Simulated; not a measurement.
Geometry relaxation, with input and output: Ir16B (part 1 of 2)

System: Ir16B (slab, 17 atoms in the cell).
Method: DFT PBEsol, scalar-relativistic, plane waves, PAW, PAW set soft_1, no spin polarisation.

The input holds or restrains some coordinates. It belongs to a series of runs on one base structure; here: start relaxed.

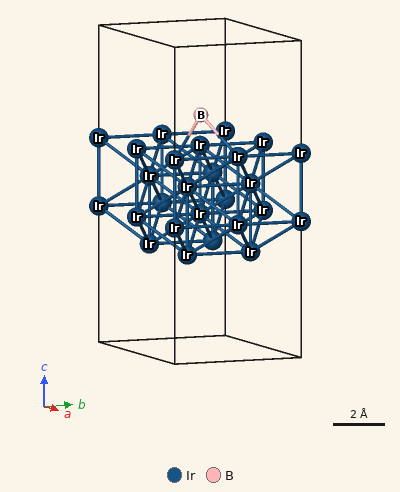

Fig. 1: The structure as given in the input (ball-and-stick view of the cell of the calculation, with the vacuum cut short, seen slightly off an axis). An atom can appear more than once, as a periodic image. Near neighbours in the periodic cell (some may lie outside the picture): Ir has 7 Ir at 2.72 Å; Ir has 11 Ir at 2.72 Å; Ir has 1 B at 2.30 to 2.68 Å and 7 Ir at 2.72 Å; B has 2 Ir at 2.30 to 2.68 Å.

### Key numbers

- outcome: converged under the restraints of the input
- electrons treated: 275
- free energy: −188942.2181 eV
- Fermi energy: 5.943 eV
- final volume: 628.64 Å³
- largest force (length of the vector) at the end, held atoms and coordinates included: 1.572 eV/Å
- hardware: 4 threads of Arm Neoverse V2, 24 GiB of memory available, shared host
- wall time: 2.6 min (CPU time 7.6 min)
- peak memory: 1.7 GiB

### Remarks

Warnings of the run: the PAW datasets were made with another functional. Spin–orbit coupling is left out, which matters for Ir.

### Input
```yaml
crystal:
  lattice:
    - [7.68, 0.0, 0.0]
    - [0.0, 5.43058, 0.0]
    - [0.0, 0.0, 15.072935]
  atoms:
    - { symbol: Ir, position: [0.25, 0.25, 0.0663441] }
    - { symbol: Ir, position: [0.75, 0.25, 0.0663441] }
    - { symbol: Ir, position: [0.25, 0.75, 0.0663441] }
    - { symbol: Ir, position: [0.75, 0.75, 0.0663441] }
    - { symbol: Ir, position: [0.0, 0.0, 0.1564158] }
    - { symbol: Ir, position: [0.5, 0.0, 0.1564158] }
    - { symbol: Ir, position: [0.0, 0.5, 0.1564158] }
    - { symbol: Ir, position: [0.5, 0.5, 0.1564158] }
    - { symbol: Ir, position: [0.25, 0.25, 0.2464875] }
    - { symbol: Ir, position: [0.75, 0.25, 0.2464875] }
    - { symbol: Ir, position: [0.25, 0.75, 0.2464875] }
    - { symbol: Ir, position: [0.75, 0.75, 0.2464875] }
    - { symbol: Ir, position: [0.0, 0.0, 0.3365592] }
    - { symbol: Ir, position: [0.5, 0.0, 0.3365592] }
    - { symbol: Ir, position: [0.0, 0.5, 0.3365592] }
    - { symbol: Ir, position: [0.5, 0.5, 0.3365592] }
    - { symbol: B, position: [0.8215842, 0.3139373, 0.4393925] }
basis:
  ecutwfc: 420.0
kpoints:
  mp_grid: { grid: [2, 3, 1] }
hamiltonian:
  xc: pbesol
  pseudopotentials: { kind: paw, paw: { folder: soft_1 } }
scf:
  occupations: { method: fermi_dirac, width: 0.1 }
  lower_state_search: "off"
relax:
  f_tol: 0.08
  max_steps: 25
  adjacent_minimum: "off"
  constraints: [{ sites: [0, 1, 2, 3] }]
```

Launch command:
```bash
dft run input.yaml --threads 4 --pin off --max-ram 10240MiB --backend cpu --events-out ev --progress --plain --runs-dir out
```

### The program's output
```
Warning: [file] the record states the generating functional pbe (its physics header spells it `PBE`), which answers neither for hamiltonian.xc's functional nor for the pbesol family's — results may be inconsistent (PPs are generated against a specific XC)
Warning: [file] the record states the generating functional pbe (its physics header spells it `PBE`), which answers neither for hamiltonian.xc's functional nor for the pbesol family's — results may be inconsistent (PPs are generated against a specific XC)
Engine: dft, aarch64-unknown-linux-gnu
Pseudopotentials: kind: paw
Pseudopotential: Ir, paw, valence charge 17, recommended cutoff 420 eV (normal), [file]
Pseudopotential: B, paw, valence charge 3, recommended cutoff 420 eV (normal), [file]
Functional definition: PBEsol
  exchange = pbesol_x
  correlation = pbesol_c
Crystal: 17 atoms, lattice volume = 628.645 Å³
Basis set: ecut = 420 eV, 12225 PW (Γ), exchange–correlation on 108×80×216 points (8 copies of the dense FFT grid, shifted against one another)
Bands: 165, of which v1, the nominal top of the filled ones, is band 138 counted from 1 (137 counted from 0)
Symmetry: 1 space group operations
Space group: P1 (ITA 1), of the structure as read, at distance tolerance 8.6e-5 Å
k-points: 4 of 6 (time reversal used)
Non-local potential: Ir, projectors of the file, l = 0: 3, l = 1: 2, l = 2: 2, l = 3: 1
Non-local potential: B, projectors of the file, l = 0: 2, l = 1: 2, l = 2: 1
PAW form: soft (Blöchl's): semilocal exchange-correlation on the pseudo side does not see the compensation charge
PAW frozen core: Ir, regenerated for the run's functional, and the local potential with it (the file was generated under x = pbe(κ = 0.804, μ = 0.2195149727645171), c = pbe(β = 0.06672455060314922))
PAW frozen core: B, regenerated for the run's functional, and the local potential with it (the file was generated under x = pbe(κ = 0.804, μ = 0.2195149727645171), c = pbe(β = 0.06672455060314922))
PAW one-centre angular grid: Ir, 590 points (default); XC on 64 Gauss nodes
PAW one-centre angular grid: B, 110 points (default); XC on 64 Gauss nodes
Initial density: superposition of atomic densities (neutral atoms: chi_scale 0, normalization atom)
Initial wavefunctions: pseudopotential atomic-orbital guess
Functional: x = pbesol(κ = 0.804, μ = 0.12345679012345678), c = pbesol(β = 0.046)
SCF iter   1: F=—  HF=-188942.137969 eV  |F-HF|=—  |Δ(HF+E_count)|=         —  Δρ=3.20e-2  dr2=1.47e1  ethr=3.10e-3  ⟨swp⟩=8.0  Hψ=2804  notcnv=0  defer=3
preconditioner: auto → LDOS  [metal: Δε(μ)=0.064 eV  Ē_g=5.525 eV  σ=0.100 eV  W_gap=0.16  n_scr=138 (ndim 8)  ℏωp=18.0 eV  f_vac=0.495  D(μ)=28.89/eV (n_scr^D=266)  β→1.0]
SCF iter   2: F=—  HF=-188941.909237 eV  |F-HF|=—  |Δ(HF+E_count)|=   2.29e-1  Δρ=3.20e-2  dr2=1.35e1  ethr=3.10e-3  ⟨swp⟩=3.2  Hψ=1686  notcnv=0  defer=10
SCF iter   3: F=—  HF=-188938.922371 eV  |F-HF|=—  |Δ(HF+E_count)|=    2.99e0  Δρ=4.12e-3  dr2=2.18e-1  ethr=3.10e-3  ⟨swp⟩=2.8  Hψ=1138  notcnv=0  defer=10
SCF iter   4: F=—  HF=-188938.878446 eV  |F-HF|=—  |Δ(HF+E_count)|=   4.39e-2  Δρ=1.66e-3  dr2=3.42e-2  ethr=7.91e-5  ⟨swp⟩=3.0  Hψ=1295  notcnv=0  defer=10
SCF iter   5: F=—  HF=-188938.879100 eV  |F-HF|=—  |Δ(HF+E_count)|=   6.55e-4  Δρ=6.95e-4  dr2=5.56e-3  ethr=1.24e-5  ⟨swp⟩=2.0  Hψ=944  notcnv=0  defer=10
SCF iter   6: F=—  HF=-188938.879670 eV  |F-HF|=—  |Δ(HF+E_count)|=   5.69e-4  Δρ=3.44e-4  dr2=1.87e-3  ethr=2.02e-6  ⟨swp⟩=3.2  Hψ=1317  notcnv=0  defer=10
SCF iter   7: F=—  HF=-188938.879474 eV  |F-HF|=—  |Δ(HF+E_count)|=   1.95e-4  Δρ=1.25e-4  dr2=2.47e-4  ethr=6.79e-7  ⟨swp⟩=2.0  Hψ=947  notcnv=0  defer=10
SCF iter   8: F=-188938.879447 eV  HF=-188938.879472 eV  |F-HF|=2.46e-5  |Δ(HF+E_count)|=   2.45e-6  Δρ=5.00e-5  dr2=3.66e-5  ethr=3.64e-8  ⟨swp⟩=3.0  Hψ=2542  notcnv=0
SCF 1 converged in 8 iterations: F = -188938.879447 eV  dr2 = 3.66e-5
  greatest PAW one-centre occupation: 1.000 electrons in one spin orbital (limit 2), on the Ir atom at site 10 (counted from 0), in its partial waves of l = 0
relax step   1: F+E_penalty+E_count = -188938.87944732 eV  Δ(F+E_penalty+E_count) = +0.000e0 eV  max|allowed force component| = 3.380e0 eV/Å  Δτ_max = 0.0000 Å  (8 SCF iters, dr2 threshold 1.00e-4 eV, accepted)
Initial density: handed on by an earlier stage of this run
Initial wavefunctions: those handed on with the density
iter 1 solved again at ethr=3.55e-4 eV; its pass at ethr=3.10e-3 eV (dr2=9.76e-1 eV) is discarded
SCF iter   1: F=—  HF=-188939.961556 eV  |F-HF|=—  |Δ(HF+E_count)|=         —  Δρ=7.41e-3  dr2=9.30e-1  ethr=3.55e-4  ⟨swp⟩=1.5  Hψ=2099  notcnv=0  defer=10
preconditioner: auto → LDOS  [metal: Δε(μ)=0.079 eV  Ē_g=5.331 eV  σ=0.100 eV  W_gap=0.19  n_scr=138 (ndim 8)  ℏωp=18.0 eV  f_vac=0.507  D(μ)=31.05/eV (n_scr^D=308)  β→1.0]
SCF iter   2: F=—  HF=-188939.933620 eV  |F-HF|=—  |Δ(HF+E_count)|=   2.79e-2  Δρ=4.06e-3  dr2=3.18e-1  ethr=3.38e-4  ⟨swp⟩=2.5  Hψ=1139  notcnv=0  defer=10
SCF iter   3: F=—  HF=-188939.886741 eV  |F-HF|=—  |Δ(HF+E_count)|=   4.69e-2  Δρ=1.41e-3  dr2=3.31e-2  ethr=1.15e-4  ⟨swp⟩=2.0  Hψ=1147  notcnv=0  defer=10
SCF iter   4: F=—  HF=-188939.883470 eV  |F-HF|=—  |Δ(HF+E_count)|=   3.27e-3  Δρ=5.27e-4  dr2=5.71e-3  ethr=1.20e-5  ⟨swp⟩=3.5  Hψ=1226  notcnv=0  defer=10
SCF iter   5: F=—  HF=-188939.883006 eV  |F-HF|=—  |Δ(HF+E_count)|=   4.65e-4  Δρ=2.33e-4  dr2=9.06e-4  ethr=2.08e-6  ⟨swp⟩=2.5  Hψ=883  notcnv=0  defer=10
SCF iter   6: F=—  HF=-188939.883017 eV  |F-HF|=—  |Δ(HF+E_count)|=   1.18e-5  Δρ=9.31e-5  dr2=1.42e-4  ethr=3.29e-7  ⟨swp⟩=1.5  Hψ=814  notcnv=0  defer=10
SCF iter   7: F=-188939.882994 eV  HF=-188939.883013 eV  |F-HF|=1.82e-5  |Δ(HF+E_count)|=   4.86e-6  Δρ=3.26e-5  dr2=2.03e-5  ethr=3.64e-8  ⟨swp⟩=3.0  Hψ=2291  notcnv=0
SCF 2 converged in 7 iterations: F = -188939.882994 eV  dr2 = 2.03e-5
  greatest PAW one-centre occupation: 1.000 electrons in one spin orbital (limit 2), on the Ir atom at site 5 (counted from 0), in its partial waves of l = 0
relax step   2: F+E_penalty+E_count = -188939.88299441 eV  Δ(F+E_penalty+E_count) = -1.004e0 eV  max|allowed force component| = 3.108e0 eV/Å  Δτ_max = 0.1947 Å  (7 SCF iters, dr2 threshold 1.00e-4 eV, accepted)
SCF iter   1: F=—  HF=-188940.651729 eV  |F-HF|=—  |Δ(HF+E_count)|=         —  Δρ=5.69e-3  dr2=4.49e-1  ethr=2.82e-3  ⟨swp⟩=4.0  Hψ=1324  notcnv=0  defer=15
preconditioner: auto → LDOS  [metal: Δε(μ)=0.036 eV  Ē_g=5.419 eV  σ=0.100 eV  W_gap=0.09  n_scr=138 (ndim 8)  ℏωp=18.0 eV  f_vac=0.510  D(μ)=31.00/eV (n_scr^D=296)  β→1.0]
SCF iter   2: F=—  HF=-188940.650875 eV  |F-HF|=—  |Δ(HF+E_count)|=   8.54e-4  Δρ=4.51e-3  dr2=3.46e-1  ethr=1.63e-4  ⟨swp⟩=3.0  Hψ=1416  notcnv=0  defer=15
SCF iter   3: F=—  HF=-188940.582492 eV  |F-HF|=—  |Δ(HF+E_count)|=   6.84e-2  Δρ=9.52e-4  dr2=1.49e-2  ethr=1.26e-4  ⟨swp⟩=2.0  Hψ=1129  notcnv=0  defer=15
SCF iter   4: F=—  HF=-188940.582086 eV  |F-HF|=—  |Δ(HF+E_count)|=   4.07e-4  Δρ=3.75e-4  dr2=3.31e-3  ethr=5.41e-6  ⟨swp⟩=2.2  Hψ=1048  notcnv=0  defer=15
SCF iter   5: F=—  HF=-188940.581732 eV  |F-HF|=—  |Δ(HF+E_count)|=   3.53e-4  Δρ=1.48e-4  dr2=3.55e-4  ethr=1.21e-6  ⟨swp⟩=2.0  Hψ=856  notcnv=0  defer=15
SCF iter   6: F=-188940.581703 eV  HF=-188940.581747 eV  |F-HF|=4.40e-5  |Δ(HF+E_count)|=   1.50e-5  Δρ=6.09e-5  dr2=5.41e-5  ethr=3.64e-8  ⟨swp⟩=3.2  Hψ=2484  notcnv=0
SCF 3 converged in 6 iterations: F = -188940.581703 eV  dr2 = 5.41e-5
[...]
relax step   3: F+E_penalty+E_count = -188940.58170329 eV  Δ(F+E_penalty+E_count) = -6.987e-1 eV  max|allowed force component| = 1.970e0 eV/Å  Δτ_max = 0.1976 Å  (6 SCF iters, dr2 threshold 1.00e-4 eV, accepted)
preconditioner: auto → LDOS  [metal: Δε(μ)=0.027 eV  Ē_g=5.500 eV  σ=0.100 eV  W_gap=0.07  n_scr=138 (ndim 8)  ℏωp=18.0 eV  f_vac=0.515  D(μ)=30.68/eV (n_scr^D=296)  β→1.0]
relax step   4: F+E_penalty+E_count = -188941.16486565 eV  Δ(F+E_penalty+E_count) = -5.832e-1 eV  max|allowed force component| = 1.477e0 eV/Å  Δτ_max = 0.1962 Å  (6 SCF iters, dr2 threshold 1.00e-4 eV, accepted)
preconditioner: auto → LDOS  [metal: Δε(μ)=0.027 eV  Ē_g=5.560 eV  σ=0.100 eV  W_gap=0.07  n_scr=138 (ndim 8)  ℏωp=18.0 eV  f_vac=0.519  D(μ)=29.80/eV (n_scr^D=276)  β→1.0]
relax step   5: F+E_penalty+E_count = -188941.61438290 eV  Δ(F+E_penalty+E_count) = -4.495e-1 eV  max|allowed force component| = 9.894e-1 eV/Å  Δτ_max = 0.1939 Å  (6 SCF iters, dr2 threshold 1.00e-4 eV, accepted)
preconditioner: auto → LDOS  [metal: Δε(μ)=0.025 eV  Ē_g=5.659 eV  σ=0.100 eV  W_gap=0.06  n_scr=138 (ndim 8)  ℏωp=18.0 eV  f_vac=0.524  D(μ)=28.86/eV (n_scr^D=266)  β→1.0]
relax step   6: F+E_penalty+E_count = -188941.91666388 eV  Δ(F+E_penalty+E_count) = -3.023e-1 eV  max|allowed force component| = 2.947e-1 eV/Å  Δτ_max = 0.1949 Å  (6 SCF iters, dr2 threshold 1.00e-4 eV, accepted)
preconditioner: auto → LDOS  [metal: Δε(μ)=0.019 eV  Ē_g=5.711 eV  σ=0.100 eV  W_gap=0.05  n_scr=138 (ndim 8)  ℏωp=18.0 eV  f_vac=0.527  D(μ)=29.10/eV (n_scr^D=274)  β→1.0]
relax step   7: F+E_penalty+E_count = -188942.01972565 eV  Δ(F+E_penalty+E_count) = -1.031e-1 eV  max|allowed force component| = 1.873e-1 eV/Å  Δτ_max = 0.2000 Å  (8 SCF iters, dr2 threshold 7.71e-6 eV, accepted)
preconditioner: auto → LDOS  [metal: Δε(μ)=0.025 eV  Ē_g=5.714 eV  σ=0.100 eV  W_gap=0.06  n_scr=138 (ndim 8)  ℏωp=18.0 eV  f_vac=0.527  D(μ)=29.07/eV (n_scr^D=274)  β→1.0]
  greatest PAW one-centre occupation: 1.000 electrons in one spin orbital (limit 2), on the Ir atom at site 9 (counted from 0), in its partial waves of l = 0
relax step   8: F+E_penalty+E_count = -188942.05109773 eV  Δ(F+E_penalty+E_count) = -3.137e-2 eV  max|allowed force component| = 1.816e-1 eV/Å  Δτ_max = 0.1279 Å  (9 SCF iters, accepted)
preconditioner: auto → LDOS  [metal: Δε(μ)=0.034 eV  Ē_g=5.722 eV  σ=0.100 eV  W_gap=0.08  n_scr=138 (ndim 8)  ℏωp=18.0 eV  f_vac=0.527  D(μ)=28.77/eV (n_scr^D=266)  β→1.0]
relax step   9: F+E_penalty+E_count = -188942.06908351 eV  Δ(F+E_penalty+E_count) = -1.799e-2 eV  max|allowed force component| = 2.068e-1 eV/Å  Δτ_max = 0.0646 Å  (6 SCF iters, dr2 threshold 1.33e-5 eV, accepted)
preconditioner: auto → LDOS  [metal: Δε(μ)=0.043 eV  Ē_g=5.713 eV  σ=0.100 eV  W_gap=0.11  n_scr=138 (ndim 8)  ℏωp=18.0 eV  f_vac=0.526  D(μ)=28.98/eV (n_scr^D=266)  β→1.0]
relax step  10: F+E_penalty+E_count = -188942.10587079 eV  Δ(F+E_penalty+E_count) = -3.679e-2 eV  max|allowed force component| = 3.615e-1 eV/Å  Δτ_max = 0.1676 Å  (7 SCF iters, dr2 threshold 4.02e-5 eV, accepted)
preconditioner: auto → LDOS  [metal: Δε(μ)=0.021 eV  Ē_g=5.683 eV  σ=0.100 eV  W_gap=0.05  n_scr=138 (ndim 8)  ℏωp=18.0 eV  f_vac=0.524  D(μ)=27.52/eV (n_scr^D=234)  β→1.0]
relax step  11: F+E_penalty+E_count = -188942.14424774 eV  Δ(F+E_penalty+E_count) = -3.838e-2 eV  max|allowed force component| = 5.654e-1 eV/Å  Δτ_max = 0.1963 Å  (6 SCF iters, dr2 threshold 1.00e-4 eV, accepted)
preconditioner: auto → LDOS  [metal: Δε(μ)=0.023 eV  Ē_g=5.669 eV  σ=0.100 eV  W_gap=0.06  n_scr=138 (ndim 8)  ℏωp=18.0 eV  f_vac=0.523  D(μ)=28.01/eV (n_scr^D=246)  β→1.0]
relax step  12: F+E_penalty+E_count = -188942.20202423 eV  Δ(F+E_penalty+E_count) = -5.778e-2 eV  max|allowed force component| = 1.689e-1 eV/Å  Δτ_max = 0.0747 Å  (5 SCF iters, dr2 threshold 1.00e-4 eV, accepted)
preconditioner: auto → LDOS  [metal: Δε(μ)=0.059 eV  Ē_g=5.646 eV  σ=0.100 eV  W_gap=0.15  n_scr=138 (ndim 8)  ℏωp=18.0 eV  f_vac=0.523  D(μ)=27.14/eV (n_scr^D=234)  β→1.0]
relax step  13: F+E_penalty+E_count = -188942.16816515 eV  Δ(F+E_penalty+E_count) = +3.386e-2 eV  max|allowed force component| = 3.835e-1 eV/Å  Δτ_max = 0.0942 Å  (9 SCF iters, rejected (line search))
preconditioner: auto → LDOS  [metal: Δε(μ)=0.049 eV  Ē_g=5.654 eV  σ=0.100 eV  W_gap=0.12  n_scr=138 (ndim 8)  ℏωp=18.0 eV  f_vac=0.523  D(μ)=27.49/eV (n_scr^D=234)  β→1.0]
relax step  14: F+E_penalty+E_count = -188942.21809363 eV  Δ(F+E_penalty+E_count) = -1.607e-2 eV  max|allowed force component| = 7.598e-2 eV/Å  Δτ_max = 0.0456 Å  (9 SCF iters, accepted)
```

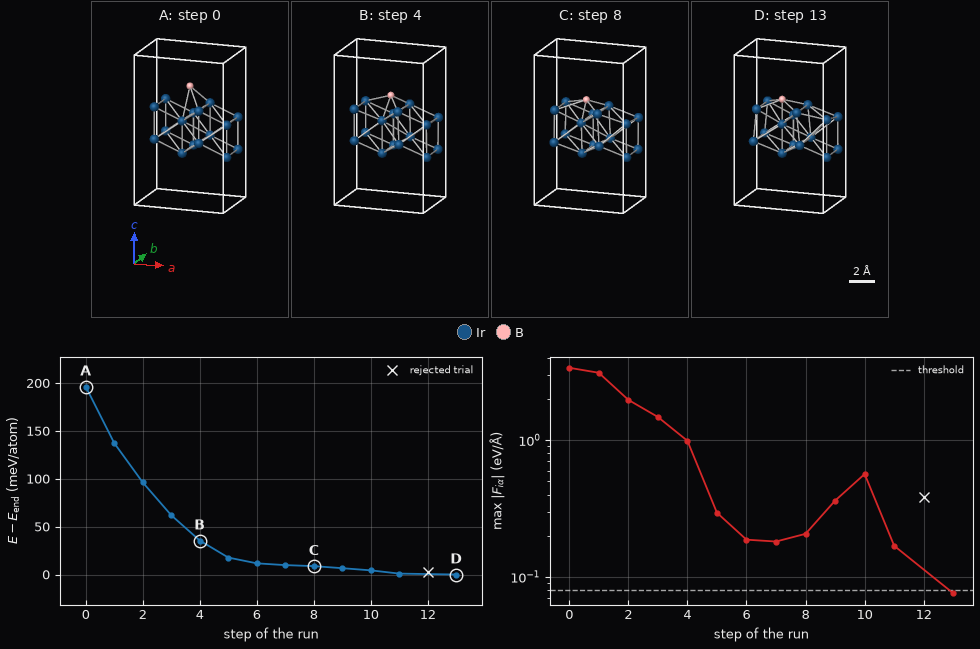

Fig. 2: Frames of the restrained relaxation (ball-and-stick view of the cell of the calculation, with the vacuum cut short (origin shifted), seen slightly off an axis) above the curves, on which the letters mark them (the first geometry is step 0 here and step 1 in the log).

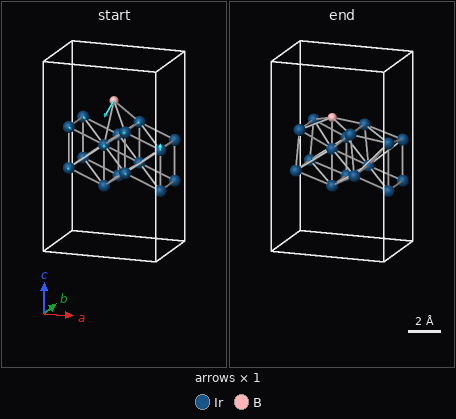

Fig. 3: Before (left) and after (right) the restrained relaxation, at one scale (ball-and-stick view of the cell of the calculation, with the vacuum cut short (origin shifted), seen slightly off an axis). The teal arrows give the displacements, at true length. Over 13 geometry steps the energy falls by 196 meV per atom. Largest force component left free by the constraints: 3.4 eV/Å at the start, 0.076 eV/Å at the end. The line search rejected the trial step at point 12 (counted from 0) and went back. B17 moves most: 1.26 Å. By element the largest moves are B 1.26 Å, Ir 0.45 Å. The cell stays as it was. Distances before and after: Ir14–B17 3.378 → 2.294 Å, Ir10–B17 2.979 → 2.082 Å, Ir16–B17 3.086 → 2.275 Å, Ir1–Ir9 2.715 → 3.170 Å. New near contacts form: Ir10–B17 (2.98 → 2.08 Å), Ir14–B17 (3.38 → 2.29 Å), Ir16–B17 (3.09 → 2.27 Å). Among the angles that change: Ir10–B17–Ir13 57.0° → 73.7°, Ir10–B17–Ir15 60.3° → 74.0°, Ir13–B17–Ir15 65.5° → 71.8°. (Atoms are counted from 1 in the order of the input.)

```
Free energy (F): -188942.218094 eV
Harris-Foulkes:  -188942.218094 eV  (|F-HF|=1.60e-8)
[...]
Internal energy: -188941.330332 eV  (E = F + TS)
E sigma→0 (E₀):  -188941.774213 eV
Entropy (-TS):   -0.887762 eV (-52.221 meV/atom)
Fermi energy:    5.942774 eV
--- Per-component energies (eV) ---
  E_band       = -6587.626453
  E_kinetic    = 8661.223610
  E_local      = -189855.000844  (includes V_loc(G=0)·N_el)
  E_nonlocal   = 3107.448051
  E_hartree    = 90069.546975
  E_xc         = -3671.787910
  E_vxc        = -4106.536533  (∫ρ·V_xc dr)
  E_paw        = -146157.240472  (= ΣΔE_a)
  E_vpaw       = -4533.834196  (= ΣTr[D̂ρ^β])
  E_aug_tail   = 0.005776  (compensation charges beyond the density's cutoff)
  E_ewald      = 48900.214200
  E_core_change = 4.260281  (= ΣΔE_core)
  E_smearing   = -0.887762  (= −TS)
  E_closure    = -0.000000  (closes the sum)
  Σ components = -188942.218094   (vs F -188942.218094, Δ=0.00e0)
--- Forces (eV/Å), atoms counted from 1 ---
  atom   1  Ir    -0.00752981    -0.00197120     0.56923288
  atom   2  Ir     0.02288845     0.01027862    -1.57144179
  atom   3  Ir    -0.01226677    -0.00090765     0.48974360
  atom   4  Ir     0.02278559    -0.00853031     0.35415762
  atom   5  Ir    -0.00600152     0.03794028    -0.01225306
  atom   6  Ir    -0.03145066     0.04362784     0.00825469
  atom   7  Ir    -0.01379339    -0.03118828     0.00267708
  atom   8  Ir    -0.01813974    -0.03167132    -0.00610098
  atom   9  Ir    -0.00122755     0.00753273     0.04298850
  atom  10  Ir     0.02019244     0.01408788    -0.01774025
  atom  11  Ir     0.03665955    -0.01168289    -0.03983779
  atom  12  Ir     0.03770202    -0.02088254    -0.02948932
  atom  13  Ir     0.01670670     0.00509334     0.04457948
  atom  14  Ir    -0.02710543    -0.00303494     0.07598075
  atom  15  Ir    -0.01693108    -0.01072980     0.01526072
  atom  16  Ir    -0.00575979     0.00509705     0.03143991
  atom  17  B     -0.01673496    -0.00307652     0.04261542
  max |Σ_I F_I| component: 6.75e-5 eV/Å
```
